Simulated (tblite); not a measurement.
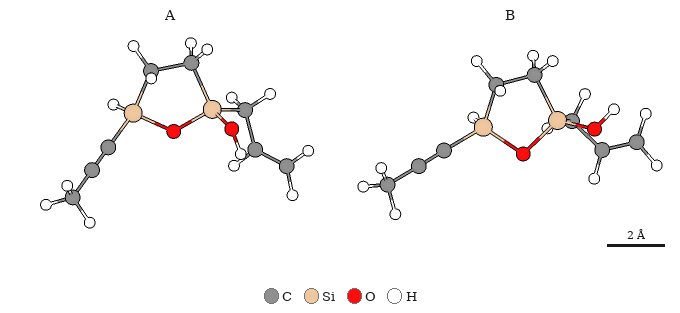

Two geometries of C8H14O2Si2, drawn at one scale. One is the start of a relaxation, the other its converged end. The picture is a ball-and-stick view, seen at a tilt.

The calculation used tblite, GFN2-xTB geometry optimisation, gas phase. 

**Which of the two is the end point?**

Structure A is the relaxed one. The largest moves after the best rigid fit, 1.99 Å, are those of H atoms. Largest moves by element: H 1.99 Å, O 1.20 Å, C 1.14 Å, Si 0.68 Å. Near-neighbour distances that change, for instance: O–Si 1.721 → 1.628 Å, O–Si 1.713 → 1.645 Å, C–Si 1.842 → 1.908 Å, C–H 1.133 → 1.088 Å. Among the angles between lasting bonds that change: Si–O–Si 101.6° → 118.3°, C–Si–C 111.4° → 119.1°, Si–O–H 112.8° → 120.1°. Among other motions, torsion angles change about O–Si by about 125°, C–Si by about 25°. After 241 geometry steps the energy has fallen by 101.1 kJ/mol.

Cost: the GFN2-xTB geometry optimisation behind this (26 atoms in its input) took 9.8 s on 2 threads of Intel Xeon Platinum 8175M, with a peak memory of 0.19 GiB. The host was shared, so the time is rough.
